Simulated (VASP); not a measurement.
# Ir under uniaxial stress along [001]

Wanted: the elastic response of Ir to uniaxial stress along [001], with a fit that predicts a row left out.

Main program and level: VASP 6.6.1; PBEsol; plane waves and PAW (Ir), in the first sound run; inputs show where later runs differ.

### 1. The starting structure

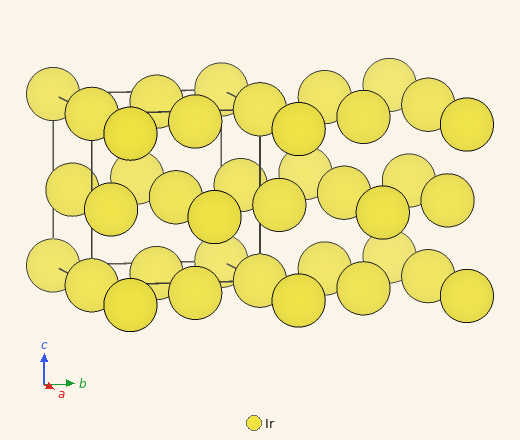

The cell as given, slightly off an axis (iridium yellow). 2×2×1 cells are drawn. This picture shows the conventional cell, with its axes. Some periodic images of atoms are drawn too.

Structure file:

```cif
data_structure
_symmetry_space_group_name_H-M 'P 1'
_symmetry_Int_Tables_number 1
_cell_length_a 2.7153
_cell_length_b 2.7153
_cell_length_c 2.7153
_cell_angle_alpha 60.000
_cell_angle_beta 60.000
_cell_angle_gamma 60.000
_cell_volume 14.16
loop_
_atom_site_label
_atom_site_type_symbol
_atom_site_fract_x
_atom_site_fract_y
_atom_site_fract_z
_atom_site_occupancy
Ir1 Ir 0.00000 0.00000 0.00000 1
```

### 2. Relax the crystal, PBEsol

The series starts from the cell that this level prefers, so that zero strain is near zero stress.

Level: PBEsol; plane waves and PAW (Ir).

Contents of INCAR:

```
SYSTEM = Ir
PREC = Accurate
ENCUT = 450
EDIFF = 1E-07
NELM = 120
ISMEAR = 1
SIGMA = 0.15
LREAL = .FALSE.
ALGO = Normal
GGA = PS
NBANDS = 10
LASPH = .TRUE.
LORBIT = 11
LWAVE = .FALSE.
LCHARG = .FALSE.
KPAR = 8
IBRION = 2
NSW = 40
ISIF = 3
EDIFFG = -0.005
POTIM = 0.4
```

Contents of POSCAR:

```
Ir
1.0
    0.0000000000      1.9200000000      1.9200000000
    1.9200000000      0.0000000000      1.9200000000
    1.9200000000      1.9200000000      0.0000000000
Ir
1
Direct
    0.0000000000      0.0000000000      0.0000000000
```

Contents of KPOINTS:

```
Automatic mesh
0
Gamma
26 26 26
0 0 0
```

Potentials, in the order of the species: Ir (PBE family, release 64).

On the command line:

```
$ mpirun -np 8 vasp_std
```

What it wrote:

```text
[banner, memory and clock lines left out]
running    8 mpi-ranks, on    1 nodes
[...]
|                                                                             |
|           W    W    AA    RRRRR   N    N  II  N    N   GGGG   !!!           |
|           W    W   A  A   R    R  NN   N  II  NN   N  G    G  !!!           |
|           W    W  A    A  R    R  N N  N  II  N N  N  G       !!!           |
|           W WW W  AAAAAA  RRRRR   N  N N  II  N  N N  G  GGG   !            |
|           WW  WW  A    A  R   R   N   NN  II  N   NN  G    G                |
|           W    W  A    A  R    R  N    N  II  N    N   GGGG   !!!           |
|                                                                             |
|     For optimal performance we recommend to set                             |
|       NCORE = 2 up to number-of-cores-per-socket                            |
|     NCORE specifies how many cores store one orbital (NPAR=cpu/NCORE).      |
|     This setting can greatly improve the performance of VASP for DFT.       |
[...]
DAV:   6    -0.981721467513E+01   -0.12811E-05   -0.60663E-07 12378   0.449E-03    0.202E-04
DAV:   7    -0.981721466615E+01    0.89735E-08   -0.10255E-08  5884   0.849E-04
   2 F= -.98172147E+01 E0= -.98171977E+01  d E =0.369888E-02
 trial-energy change:    0.003699  1 .order    0.003786   -0.003701    0.011272
 step:   0.2538(harm=  0.2472)  dis= 0.00000  next Energy=    -9.821385 (dE=-0.471E-03)
[...]
N       E                     dE             d eps       ncg     rms          rms(c)
DAV:   1    -0.983297978526E+01   -0.15765E-01   -0.39138E-01 11092   0.892E+00    0.104E+00
DAV:   2    -0.982258106048E+01    0.10399E-01   -0.23722E-02 11222   0.188E+00    0.389E-01
DAV:   3    -0.982139147122E+01    0.11896E-02   -0.46710E-03 12350   0.743E-01    0.113E-01
DAV:   4    -0.982138734175E+01    0.41295E-05   -0.10947E-04 11952   0.969E-02    0.130E-02
DAV:   5    -0.982138923636E+01   -0.18946E-05   -0.33662E-06 13742   0.106E-02    0.330E-03
DAV:   6    -0.982138943918E+01   -0.20282E-06   -0.54185E-08  8872   0.193E-03    0.134E-04
DAV:   7    -0.982138943769E+01    0.14863E-08   -0.16469E-09  5366   0.443E-04
   3 F= -.98213894E+01 E0= -.98213857E+01  d E =-.475893E-03
[...]
reached required accuracy - stopping structural energy minimisation
```

Elapsed: 23 s, on 8 MPI ranks of AMD EPYC 7R43, shared host; peak memory 1.2 GiB; 2.6 min of CPU time.

Lines that name or quote the potential files are left out of all logs, and their timing lines are given in words.

Parts of OUTCAR (step 2):

```text
  Total       -0.0000284     -0.0000284     -0.0000284      0.0000000     -0.0000000      0.0000000
  in kB       -0.0032324     -0.0032324     -0.0032324      0.0000000     -0.0000000      0.0000000
  external PRESSURE =      -0.0032324 kB  Pullay stress =       0.0000000 kB

 POSITION                                       TOTAL-FORCE (eV/Angst)
 -----------------------------------------------------------------------------------
      0.00000      0.00000      0.00000         0.000000      0.000000      0.000000
 -----------------------------------------------------------------------------------
    total drift:                               -0.000000     -0.000000     -0.000000

  FREE ENERGIE OF THE ION-ELECTRON SYSTEM (eV)
  ---------------------------------------------------
  free  energy   TOTEN  =        -9.8213894377 eV

  energy  without entropy=       -9.8213780885  energy(sigma->0) =       -9.82138565

 reached required accuracy - stopping structural energy minimisation

[... 3 further parts left out ...]
[key lines of the parts left out:]
E-fermi :  10.3099
```

Read from the output:

```
energy(sigma→0) of the program : -9.8214 eV
stress, compression positive   : xx, yy, zz 0.00, 0.00, 0.00 GPa
volume                         : 14.082 Å³
ionic steps                    : 3
```

### 3. Strain across the axis, PBEsol

One member in full: the axis is strained by 1 %, and the two directions across it are strained alike until their mean stress is under 0.012 GPa or five steps are spent.

This step took 3 runs, each at a new trial strain with the atoms of the one before; the last is shown.

Level: PBEsol; plane waves and PAW (Ir).

Changes to INCAR since step 2:

```diff
@@ -15,7 +15,7 @@
 LCHARG = .FALSE.
-KPAR = 8
-IBRION = 2
-NSW = 40
-ISIF = 3
-EDIFFG = -0.005
-POTIM = 0.4
+KPAR = 2
+IBRION = 1
+NSW = 25
+ISIF = 2
+EDIFFG = -0.004
+POTIM = 0.3
```

Contents of POSCAR:

```
Ir
1.0
    0.0000000000      1.9113260370      1.9358045870
    1.9113260370      0.0000000000      1.9358045870
    1.9113260370      1.9113260370      0.0000000000
Ir
1
Direct
    0.0000000000      0.0000000000      0.0000000000
```

KPOINTS is that of step 2.

On the command line:

```
$ mpirun -np 2 vasp_std
```

What it wrote:

```text
[banner, memory and clock lines left out]
running    2 mpi-ranks, on    1 nodes
[...]
[... a notice as in an earlier step ...]

 LDA part: xc-table for (Slater+PW92), standard interpolation
 POSCAR, INCAR and KPOINTS ok, starting setup
[...]
entering main loop
       N       E                     dE             d eps       ncg     rms          rms(c)
DAV:   1     0.416689987554E+02    0.41669E+02   -0.39988E+03 27268   0.724E+02
DAV:   2    -0.966707743797E+01   -0.51336E+02   -0.48466E+02 27362   0.185E+02
DAV:   3    -0.104468500127E+02   -0.77977E+00   -0.77729E+00 30978   0.274E+01
DAV:   4    -0.104537255288E+02   -0.68755E-02   -0.68742E-02 30018   0.244E+00
[...]
DAV:  10    -0.981919302609E+01    0.11486E-04   -0.16788E-05 38834   0.447E-02    0.192E-02
DAV:  11    -0.981919462794E+01   -0.16018E-05   -0.12275E-06 29258   0.713E-03    0.213E-03
DAV:  12    -0.981919465260E+01   -0.24660E-07   -0.21929E-08 18088   0.157E-03
   1 F= -.98191947E+01 E0= -.98192029E+01  d E =-.981919E+01
 BRION: g(F)=  0.352E-64 g(S)=  0.000E+00
 reached required accuracy - stopping structural energy minimisation
```

Run time: 61 s. Hardware: 2 MPI ranks; peak memory 0.45 GiB.

OUTCAR, selected parts (step 3):

```text
  Total       -0.0006608     -0.0006608     -0.4381487      0.0000000      0.0000000     -0.0000000
  in kB       -0.0748584     -0.0748584    -49.6330598      0.0000000      0.0000000     -0.0000000
  external PRESSURE =     -16.5942588 kB  Pullay stress =       0.0000000 kB

  FREE ENERGIE OF THE ION-ELECTRON SYSTEM (eV)
  ---------------------------------------------------
  free  energy   TOTEN  =        -9.8191946526 eV

  energy  without entropy=       -9.8192193718  energy(sigma->0) =       -9.81920289

[... 2 parts as in an earlier step ...]

[... 3 further parts left out ...]
[key lines of the parts left out:]
E-fermi :  10.2325
```

Numbers from this step:

| Quantity | Value |
| --- | --- |
| energy(sigma→0) of the program | -9.8192 eV |
| stress, compression positive | xx, yy, zz -0.01, -0.01, -4.96 GPa |
| ionic steps | 1 |

### 4. The whole series

The other members went through these steps as far as the tables show, with the same cutoff and, step by step, the same mesh; 27 runs are not shown. The session took 1.0 core hours (wall time by ranks) on a shared machine.

| strain along the axis (%) | strain across the axis (%) | stress along the axis, tension positive (GPa) | energy above the unstrained row (meV/atom) |
| --- | --- | --- | --- |
| -2.000 | 0.602 | -10.268 | 9.087 |
| -1.500 | 0.446 | -7.672 | 5.093 |
| -1.000 | 0.293 | -5.093 | 2.264 |
| -0.500 | 0.145 | ? | ? |
| 0 | 0.000 | -0.001 | 0.000 |
| 0.500 | -0.140 | 2.501 | 0.532 |
| 1.000 | -0.277 | 4.963 | 2.143 |
| 1.500 | -0.413 | 7.362 | 4.808 |
| 2.000 | -0.546 | 9.702 | 8.497 |

### 5. Stress from the known rows

A least-squares parabola through the 8 rows shown, with e the strain in %: stress = − 0.07265 e² + 5.004 e + 0.008127 (GPa), r.m.s. residual 0.018 GPa.

At e = -0.5 this predicts -2.512 GPa.

### 6. Checking the prediction

The calculation gives -2.534 GPa, so the prediction is 0.022 GPa too high, within twice the residual of the fit.

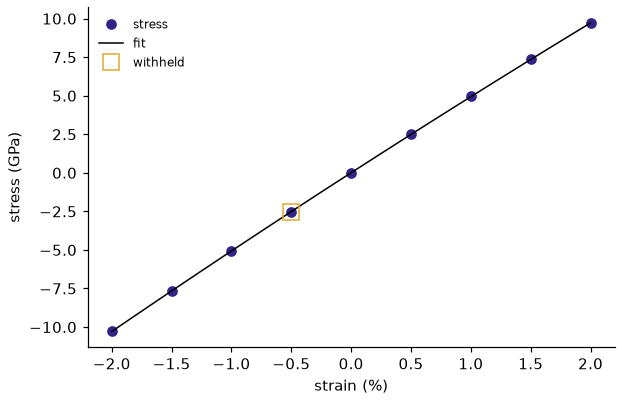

The rows, the fit and the withheld row.

Slopes at zero strain, from cubics through all rows: strain ratio -0.285, stress over strain 504 GPa.

### 7. What came out

| Quantity | Value |
| --- | --- |
| error of the predicted stress | 0.022 GPa |
| Poisson ratio | 0.285 |
| Young's modulus along the axis | 504 GPa |

As a check, the curvature of the energy gives 501 GPa for the same modulus (energy per volume = E/2 × strain²), 0 % from the slope of the stress. These are static values: temperature and zero-point motion are left out. In a metal the slopes also depend on mesh and smearing, which were held through the series.

[Lines on the potential files, build, host, timing and source positions are cut from VASP's logs without a mark.]

[Logs are printed without paths, hosts, clocks, repeated set-up lines and the standing remarks that a program may print on its own settings, such as how far it seeks lower states.]

[Hosts, paths, dates, database ids (printed as entryN), source tags and the programs' standing remarks are cut or masked in the printed files.]

[In band tables of VASP the shares of atoms and orbitals are scaled to a sum of 1 inside the atoms' spheres.]
